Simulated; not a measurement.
**Single-point calculation, with input and output: Si$_{52}$C$_{12}$**

System: Si$_{52}$C$_{12}$ (64 atoms in the cell).
Method: DFT, r2SCAN, PAW, plane waves.

The structure was built on a prototype by a generator.

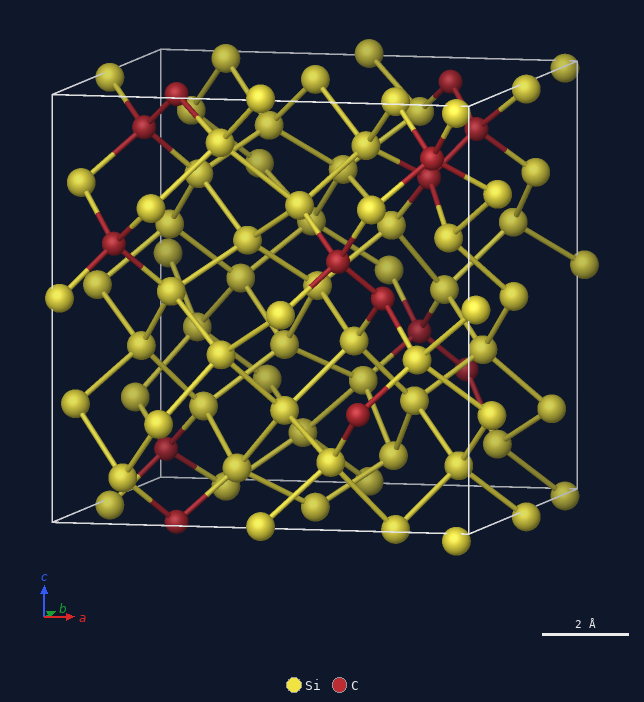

Figure 1. The input geometry (ball-and-stick view of the cell of the calculation, seen slightly off an axis). An atom can appear more than once, as a periodic image.

### The input
```yaml
crystal:
  lattice:
    - [10.067057, 0.000000, 0.000000]
    - [0.000000, 10.067057, 0.000000]
    - [0.000000, 0.000000, 10.067057]
  atoms:
    - { symbol: Si, position: [0.965278, 0.020066, 0.980399] }
    - { symbol: Si, position: [0.012631, 0.018422, 0.522350] }
    - { symbol: Si, position: [0.007389, 0.502326, 0.987454] }
    - { symbol: Si, position: [0.977408, 0.502959, 0.501853] }
    - { symbol: Si, position: [0.502065, 0.993126, 0.004759] }
    - { symbol: Si, position: [0.545063, 0.012204, 0.497820] }
    - { symbol: Si, position: [0.501539, 0.500061, 0.996513] }
    - { symbol: Si, position: [0.507157, 0.498560, 0.514769] }
    - { symbol: Si, position: [0.132691, 0.139993, 0.092903] }
    - { symbol: Si, position: [0.122966, 0.610029, 0.636332] }
    - { symbol: Si, position: [0.641317, 0.105425, 0.146598] }
    - { symbol: Si, position: [0.652790, 0.639064, 0.106317] }
    - { symbol: Si, position: [0.651804, 0.624402, 0.646353] }
    - { symbol: Si, position: [0.224402, 0.235874, 0.521325] }
    - { symbol: Si, position: [0.225128, 0.735774, 0.012895] }
    - { symbol: Si, position: [0.257285, 0.749423, 0.498808] }
    - { symbol: Si, position: [0.763995, 0.232188, 0.980006] }
    - { symbol: Si, position: [0.738489, 0.780274, 0.481942] }
    - { symbol: Si, position: [0.349052, 0.362752, 0.098399] }
    - { symbol: Si, position: [0.375399, 0.358681, 0.632017] }
    - { symbol: Si, position: [0.379008, 0.854683, 0.129779] }
    - { symbol: Si, position: [0.389494, 0.893694, 0.620446] }
    - { symbol: Si, position: [0.880015, 0.369464, 0.117637] }
    - { symbol: Si, position: [0.852057, 0.382566, 0.647684] }
    - { symbol: Si, position: [0.842035, 0.870313, 0.113969] }
    - { symbol: Si, position: [0.878634, 0.876058, 0.633171] }
    - { symbol: Si, position: [0.253790, 0.006155, 0.235451] }
    - { symbol: Si, position: [0.231584, 0.021012, 0.737784] }
    - { symbol: Si, position: [0.229305, 0.514230, 0.223843] }
    - { symbol: Si, position: [0.231649, 0.461918, 0.772618] }
    - { symbol: Si, position: [0.758346, 0.030625, 0.747949] }
    - { symbol: Si, position: [0.743401, 0.485347, 0.253326] }
    - { symbol: Si, position: [0.373440, 0.122009, 0.389011] }
    - { symbol: Si, position: [0.365013, 0.145610, 0.881855] }
    - { symbol: Si, position: [0.394622, 0.626020, 0.360334] }
    - { symbol: Si, position: [0.358899, 0.621146, 0.872491] }
    - { symbol: Si, position: [0.845836, 0.115671, 0.390611] }
    - { symbol: Si, position: [0.867689, 0.638578, 0.359934] }
    - { symbol: Si, position: [0.994748, 0.233989, 0.252451] }
    - { symbol: Si, position: [0.005630, 0.245091, 0.768701] }
    - { symbol: Si, position: [0.006186, 0.741124, 0.214845] }
    - { symbol: Si, position: [0.973323, 0.720665, 0.768819] }
    - { symbol: Si, position: [0.492126, 0.252635, 0.248651] }
    - { symbol: Si, position: [0.533046, 0.233081, 0.731031] }
    - { symbol: Si, position: [0.543957, 0.777850, 0.264709] }
    - { symbol: Si, position: [0.501702, 0.755169, 0.758906] }
    - { symbol: Si, position: [0.115780, 0.377017, 0.376595] }
    - { symbol: Si, position: [0.118961, 0.879498, 0.367095] }
    - { symbol: Si, position: [0.105401, 0.875612, 0.873497] }
    - { symbol: Si, position: [0.634169, 0.347745, 0.404640] }
    - { symbol: Si, position: [0.650683, 0.393097, 0.857025] }
    - { symbol: Si, position: [0.658081, 0.860854, 0.887712] }
    - { symbol: C, position: [0.112243, 0.136652, 0.639960] }
    - { symbol: C, position: [0.111942, 0.619429, 0.109337] }
    - { symbol: C, position: [0.651818, 0.131691, 0.613326] }
    - { symbol: C, position: [0.229565, 0.265279, 0.979676] }
    - { symbol: C, position: [0.734651, 0.226556, 0.519372] }
    - { symbol: C, position: [0.768883, 0.719487, 0.975213] }
    - { symbol: C, position: [0.737359, 0.988301, 0.272892] }
    - { symbol: C, position: [0.769138, 0.521687, 0.772502] }
    - { symbol: C, position: [0.876612, 0.134921, 0.860433] }
    - { symbol: C, position: [0.858140, 0.615996, 0.877856] }
    - { symbol: C, position: [0.128231, 0.354417, 0.889740] }
    - { symbol: C, position: [0.645092, 0.906917, 0.368293] }
  symmetry: { detect: false }
kpoints:
  mp_grid: { grid: [1, 1, 1], shift: [0.25, 0.25, 0.25] }
hamiltonian:
  xc: r2scan
scf:
  occupations: { method: fermi_dirac, width: 0.01 }
output:
  forces: true
  eigenvalues: true
  populations: true
  eigenstates: { kpoints: [[0.25, 0.25, 0.25]], e_range: [-6.0, 6.0], localisation: true }
  write_density: true
  write_potential: true
  elf: true
  volumetric_format: npy
```

Run as:
```bash
dft run in.yaml --threads 4 --pin off --max-ram 42750MiB --runs-dir r --events-out ev --progress --plain --backend cuda --devices 0, --max-vram 37GiB
```

### What the program printed
```
Pseudopotentials: kind: paw
Functional definition: r2SCAN
  parameter k0 = 0.174
  parameter k1 = 0.065
  parameter a1 = 4.9479
  exchange = r2scan_x(k0 = k0, k1 = k1, a1 = a1)
  correlation = r2scan_c
Crystal: 64 atoms, lattice volume = 1020.252 Å³
Basis set: ecut = 500 eV, 25725 PW (Γ), exchange–correlation on 300×300×300 points (64 copies of the dense FFT grid, shifted against one another)
Bands: 192, of which v1, the nominal top of the filled ones, is band 128 counted from 1 (127 counted from 0)
Symmetry: 1 space group operations
k-points: 1
Non-local potential: Si, projectors of the file, l = 0: 2, l = 1: 2, l = 2: 2
Non-local potential: C, projectors of the file, l = 0: 2, l = 1: 2, l = 2: 1
PAW form: soft (Blöchl's): semilocal exchange-correlation on the pseudo side does not see the compensation charge
PAW frozen core: Si, regenerated for the run's functional (the file was generated under x = pbe(κ = 0.804, μ = 0.2195149727645171), c = pbe(β = 0.06672455060314922))
PAW frozen core: C, regenerated for the run's functional (the file was generated under x = pbe(κ = 0.804, μ = 0.2195149727645171), c = pbe(β = 0.06672455060314922))
PAW one-centre angular grid: Si, 302 points (default); XC on 160 Gauss nodes
PAW one-centre angular grid: C, 302 points (default); XC on 239 of its mesh's 2573 points in the sphere
Initial density: superposition of atomic densities (neutral atoms: chi_scale 0, normalization atom), corrected by the library's trained network
Initial wavefunctions: pseudopotential atomic-orbital guess
Functional: x = r2scan, c = r2scan; τ floored in thin density (d = 2e-4 eV/Å³)
SCF iter   1: F=—  HF=-36231.603012 eV  |F-HF|=—  |Δ(HF+E_count)|=         —  Δρ=7.18e-3  dr2=7.43e-1  dr2_τ=1.57e0  ethr=1.77e-3  ⟨swp⟩=6.0  Hψ=886  notcnv=0  defer=37
preconditioner: auto → Resta (q_TF=auto, 2.167 Å⁻¹)  ε∞=5.0  [insulator: Δε(μ)=0.718 eV  Ē_g=9.337 eV  σ=0.010 eV  W_gap=1.00  n_scr=178 (ndim 8)  ℏωp=18.6 eV  f_vac=0.000  D(μ)=0.00/eV (n_scr^D=0)  ε∞_Penn≈5.0]
SCF iter   2: F=—  HF=-36232.289576 eV  |F-HF|=—  |Δ(HF+E_count)|=   6.87e-1  Δρ=4.35e-3  dr2=2.00e-1  dr2_τ=2.64e-3  ethr=2.90e-4  ⟨swp⟩=3.0  Hψ=358  notcnv=0  defer=55
SCF iter   3: F=—  HF=-36232.281531 eV  |F-HF|=—  |Δ(HF+E_count)|=   8.05e-3  Δρ=1.44e-3  dr2=4.16e-2  dr2_τ=3.19e-3  ethr=7.80e-5  ⟨swp⟩=3.0  Hψ=271  notcnv=0  defer=55
SCF iter   4: F=—  HF=-36232.276198 eV  |F-HF|=—  |Δ(HF+E_count)|=   5.33e-3  Δρ=3.10e-4  dr2=1.08e-3  dr2_τ=8.22e-5  ethr=1.63e-5  ⟨swp⟩=3.0  Hψ=282  notcnv=0  defer=55
SCF iter   5: F=—  HF=-36232.278849 eV  |F-HF|=—  |Δ(HF+E_count)|=   2.65e-3  Δρ=1.19e-4  dr2=1.92e-4  dr2_τ=1.04e-5  ethr=4.22e-7  ⟨swp⟩=2.0  Hψ=262  notcnv=0  defer=55
SCF iter   6: F=—  HF=-36232.278910 eV  |F-HF|=—  |Δ(HF+E_count)|=   6.13e-5  Δρ=5.06e-5  dr2=5.38e-5  dr2_τ=4.23e-6  ethr=7.50e-8  ⟨swp⟩=2.0  Hψ=264  notcnv=0  defer=55
SCF iter   7: F=—  HF=-36232.277826 eV  |F-HF|=—  |Δ(HF+E_count)|=   1.08e-3  Δρ=1.02e-5  dr2=1.43e-6  dr2_τ=6.24e-8  ethr=2.10e-8  ⟨swp⟩=2.0  Hψ=317  notcnv=0  defer=55
SCF iter   8: F=—  HF=-36232.277826 eV  |F-HF|=—  |Δ(HF+E_count)|=   4.36e-7  Δρ=3.43e-6  dr2=1.82e-7  dr2_τ=1.45e-8  ethr=5.60e-10  ⟨swp⟩=2.0  Hψ=265  notcnv=0  defer=55
SCF iter   9: F=-36232.277826 eV  HF=-36232.277826 eV  |F-HF|=1.94e-9  |Δ(HF+E_count)|=   9.81e-9  Δρ=9.33e-7  dr2=1.15e-8  dr2_τ=1.04e-9  ethr=3.91e-11  ⟨swp⟩=21.0  Hψ=1847  notcnv=0
SCF 1 converged in 9 iterations: F = -36232.277826 eV  dr2 = 1.15e-8
  greatest PAW one-centre occupation: 0.661 electrons in one spin orbital (limit 2), on the Si atom at site 22 (counted from 0), in its partial waves of l = 0
```

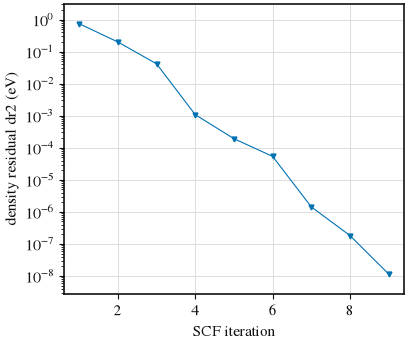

Figure 2. Convergence of the self-consistent field: density residual dr2 against the SCF iteration. The residual falls at every step.

```
NSCF: frozen V_eff on 1 k-points
SCF converged after 9 iterations
Free energy (F): -36232.277826 eV
Harris-Foulkes:  -36232.277826 eV  (|F-HF|=1.94e-9)
Internal energy: -36232.277826 eV  (E = F + TS)
E sigma→0 (E₀):  -36232.277826 eV
Fermi energy:    7.874915 eV
--- Per-component energies (eV) ---
  E_band       = 403.901139
  E_kinetic    = 3199.433072
  E_local      = -2973.471511  (includes V_loc(G=0)·N_el)
  E_nonlocal   = 1614.724002
  E_hartree    = 1007.331360
  E_xc         = -3261.675974
  E_vxc        = -3393.460574  (∫ρ·V_xc dr)
  E_paw        = -28219.250985  (= ΣΔE_a)
  E_vpaw       = -202.574413  (= ΣTr[D̂ρ^β])
  E_aug_tail   = 0.000269  (compensation charges beyond the density's cutoff)
  E_vtau       = 144.585744  (kinetic-family band-sum trace: ∫τ·v_τ [+ j·A + Jᵃ·Aᵃ] dr)
  E_ewald      = -7595.096258
  E_core_change = -4.271800  (= ΣΔE_core)
  E_smearing   = -0.000000  (= −TS)
  E_closure    = 0.000000  (closes the sum)
  Σ components = -36232.277826   (vs F -36232.277826, Δ=0.00e0)
--- Forces (eV/Å), atoms counted from 1 ---
  atom   1  Si     0.14639853    -0.05086035    -0.02701937
  atom   2  Si    -0.19301403    -0.12460999    -0.05007361
  atom   3  Si    -0.08845870    -0.08113216     0.20238927
  atom   4  Si     0.06731434    -0.01715339    -0.03352236
  atom   5  Si     0.00068122    -0.09608243     0.09105042
  atom   6  Si    -0.19844621     0.00463650    -0.02386766
  atom   7  Si    -0.01499279     0.03508324    -0.11387799
  atom   8  Si     0.01390426    -0.10696632    -0.04588959
  atom   9  Si    -0.14503189    -0.03869158     0.17483993
  atom  10  Si    -0.11122672    -0.01970216     0.01853659
  atom  11  Si    -0.17889963     0.08172585    -0.08745688
  atom  12  Si    -0.11125043    -0.15016784     0.09162622
  atom  13  Si    -0.24354444     0.08204804    -0.09138349
  atom  14  Si     0.13612211     0.08260557    -0.06579269
  atom  15  Si     0.10280528     0.01534747    -0.06294030
  atom  16  Si    -0.00300301     0.01447264    -0.01610826
  atom  17  Si     0.07046369     0.13441902     0.09944314
  atom  18  Si     0.21651222    -0.08498940     0.06578837
  atom  19  Si     0.08779636     0.15240341     0.09443847
  atom  20  Si    -0.02628669     0.05155915     0.03587624
  atom  21  Si     0.00198701     0.24945411     0.01542707
  atom  22  Si    -0.01292797    -0.09320249     0.04270076
  atom  23  Si     0.00674103    -0.00824607     0.03344363
  atom  24  Si     0.27187900     0.02151595    -0.04162952
  atom  25  Si     0.38135808    -0.00481919     0.01429416
  atom  26  Si    -0.01497340     0.09600095    -0.05254307
  atom  27  Si     0.03106747    -0.12747439     0.08053791
  atom  28  Si     0.06457852    -0.03679102     0.07558725
  atom  29  Si     0.07411162    -0.10608095     0.05305060
  atom  30  Si     0.10491175     0.11543335    -0.09524399
  atom  31  Si     0.15327669    -0.20237852    -0.03722383
  atom  32  Si     0.11714496     0.06851838    -0.09090923
  atom  33  Si     0.02215920     0.03017652    -0.12902074
  atom  34  Si     0.07122073    -0.12994555    -0.13160715
  atom  35  Si    -0.00866961     0.04704967     0.13456684
  atom  36  Si     0.05436242    -0.03477201     0.08935426
  atom  37  Si     0.26801965     0.00820585     0.00746861
  atom  38  Si     0.04524898    -0.08230465     0.05123655
  atom  39  Si    -0.00941430     0.15466767    -0.08448689
  atom  40  Si    -0.09879693    -0.01684900    -0.05394054
  atom  41  Si    -0.12932020     0.00933641     0.15680042
  atom  42  Si     0.08331250     0.14573027    -0.07902233
  atom  43  Si     0.02067645    -0.12330195     0.07822196
  atom  44  Si    -0.14890240     0.21562958     0.03372729
  atom  45  Si    -0.23857358    -0.08412500    -0.12495998
  atom  46  Si     0.04224847    -0.05646630    -0.03041230
  atom  47  Si    -0.05557937    -0.03852050     0.03292460
  atom  48  Si     0.08125912     0.05232191    -0.02780724
  atom  49  Si    -0.01031427    -0.04654878     0.04630442
  atom  50  Si    -0.10998191     0.18097803    -0.12591920
  atom  51  Si    -0.08384075    -0.10765095     0.10144169
  atom  52  Si    -0.24493369     0.07765452    -0.15674508
  atom  53  C      0.07053297    -0.05082694    -0.04409355
  atom  54  C      0.03170865     0.08937572    -0.02081192
  atom  55  C     -0.23491379    -0.20844713     0.18286764
  atom  56  C      0.22276392    -0.18809183     0.23932648
  atom  57  C      0.09506938     0.19720180    -0.19646608
  atom  58  C     -0.34182575     0.22355654     0.24879185
  atom  59  C      0.12402331     0.17297317    -0.15279500
  atom  60  C     -0.26898620    -0.23430215    -0.19078623
  atom  61  C     -0.00799443    -0.03931325     0.06656801
  atom  62  C      0.45253438     0.06970730    -0.07704655
  atom  63  C     -0.16491517     0.19121059    -0.30321621
  atom  64  C     -0.23527507    -0.28024451     0.20601918
  max |Σ_I F_I| component: 9.90e-5 eV/Å
--- Band table (eV) ---
  k-point 0: bands = ["-8.1542", "-7.9551", "-7.6901", "-7.5518", "-6.7098", "-6.4763", "-6.2392", "-5.8106", "-4.8770", "-4.7466", "-4.4953", "-4.2645", "-4.0672", "-3.9418", "-3.7289", "-3.4847", "-3.3525", "-3.2569", "-3.1251", "-2.9947", "-2.9427", "-2.7533", "-2.6490", "-2.5451", "-2.3270", "-2.2606", "-2.0562", "-1.9099", "-1.8016", "-1.6740", "-1.5343", "-1.4325", "-1.0946", "-0.9605", "-0.7354", "-0.7014", "-0.6067", "-0.4280", "-0.3257", "-0.2884",
      "-0.1889", "-0.0267", "0.0446", "0.1023", "0.1780", "0.2850", "0.4036", "0.5120", "0.6006", "0.7169", "0.7639", "0.9418", "1.1277", "1.1950", "1.4570", "1.6756", "1.7883", "1.8588", "1.9424", "2.0555", "2.1038", "2.1738", "2.3004", "2.4037", "2.4977", "2.6040", "2.6690", "2.7402", "2.7700", "2.8557", "2.9385", "2.9831", "3.0994", "3.1789", "3.2554", "3.3104", "3.3874", "3.4801", "3.6057", "3.6670",
      "3.7412", "3.7857", "3.8686", "3.9771", "4.0626", "4.1030", "4.1705", "4.2009", "4.2703", "4.3488", "4.4308", "4.5594", "4.6344", "4.6539", "4.7408", "4.7894", "4.8916", "4.9427", "5.0418", "5.0933", "5.1410", "5.2077", "5.2333", "5.3178", "5.3888", "5.4243", "5.5038", "5.5609", "5.6699", "5.6870", "5.8005", "5.8662", "5.9514", "6.0424", "6.1203", "6.1897", "6.2785", "6.3360", "6.4341", "6.5290",
      "6.5716", "6.7135", "6.7929", "6.9427", "7.1801", "7.2470", "7.4559", "7.5492", "8.2006", "8.3399", "8.5571", "8.7559", "8.9080", "9.0126", "9.0824", "9.1983", "9.2722", "9.4953", "9.5475", "9.6484", "9.7434", "9.8022", "9.8866", "9.9539", "9.9952", "10.1155", "10.1806", "10.2458", "10.3181", "10.4141", "10.4866", "10.5180", "10.6177", "10.6704", "10.7184", "10.7665", "10.8518", "10.9307", "10.9650", "10.9964",
      "11.0418", "11.1640", "11.2067", "11.2673", "11.3047", "11.3412", "11.4194", "11.4670", "11.4983", "11.5774", "11.5970", "11.6219", "11.6719", "11.7315", "11.8105", "11.8767", "11.9037", "11.9831", "12.0470", "12.1213", "12.1597", "12.2118", "12.2730", "12.3630", "12.3959", "12.4478", "12.4704", "12.5230", "12.5802", "12.6552", "12.6736", "12.7932"]
--- Löwdin populations: 64 sites ---
  site symbol       q [e]
     0     Si      3.7024
     1     Si      3.7111
     2     Si      3.3111
     3     Si      3.9948
     4     Si      3.9501
     5     Si      3.4643
     6     Si      4.0224
     7     Si      3.9850
     8     Si      3.7047
     9     Si      4.0007
    10     Si      3.7149
    11     Si      3.6712
    12     Si      3.7319
    13     Si      3.6785
    14     Si      3.6724
    15     Si      3.9231
    16     Si      3.7213
    17     Si      3.7107
    18     Si      3.7179
    19     Si      4.0289
    20     Si      4.0345
    21     Si      4.0238
    22     Si      4.0071
    23     Si      3.6107
    24     Si      3.6369
    25     Si      4.0420
    26     Si      3.9750
    27     Si      3.6679
    28     Si      3.6726
    29     Si      3.6893
    30     Si      3.4813
    31     Si      4.0052
    32     Si      4.0205
    33     Si      3.7617
    34     Si      3.9959
    35     Si      4.0169
    36     Si      3.5024
    37     Si      3.9956
    38     Si      4.0244
    39     Si      3.2189
    40     Si      3.6837
    41     Si      3.6824
    42     Si      4.0079
    43     Si      3.7538
    44     Si      3.7335
    45     Si      3.9755
    46     Si      3.9958
    47     Si      4.0068
    48     Si      4.0346
    49     Si      3.6960
    50     Si      3.7304
    51     Si      3.7725
    52      C      4.8536
    53      C      4.8537
    54      C      4.5740
    55      C      4.5578
    56      C      4.5130
    57      C      4.5510
    58      C      4.5154
    59      C      4.5745
    60      C      4.8918
    61      C      4.3433
    62      C      4.5774
    63      C      4.5899
  spilling = 0.010670 (of n_electrons = 256.000000)
```

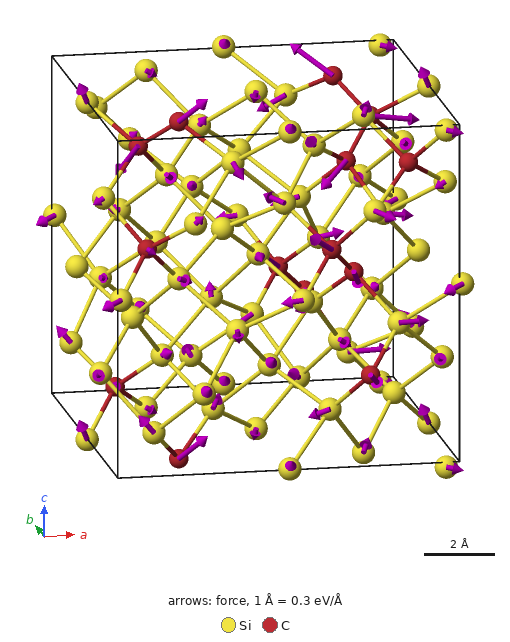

Figure 3. Forces on the atoms as pink arrows (ball-and-stick view of the cell of the calculation, seen slightly off an axis); the smallest are left out. The largest act on C58 (0.48 eV/Å); C62 (0.46 eV/Å); C64 (0.42 eV/Å); C60 (0.40 eV/Å), among others. Atoms are counted from 1 in the order of the input and aren't labelled in the picture. 

### Key numbers

| quantity | value |
| --- | --- |
| outcome | converged |
| space group (tolerance 0.01 Å) | P1 (1) |
| electrons treated | 256 |
| free energy | −36232.2778 eV |
| Fermi energy | 7.875 eV |
| largest force (length of the vector) | 0.478 eV/Å |
| hardware | 1 × NVIDIA H100 80GB HBM3, 4 threads of AMD EPYC, 45 GiB of memory available, shared host |
| wall time | 7.2 s (CPU time 15 s) |
| peak memory | 2.6 GiB |

### Notes

The k-point mesh is coarse for a cell of this size, so the results may not be converged.
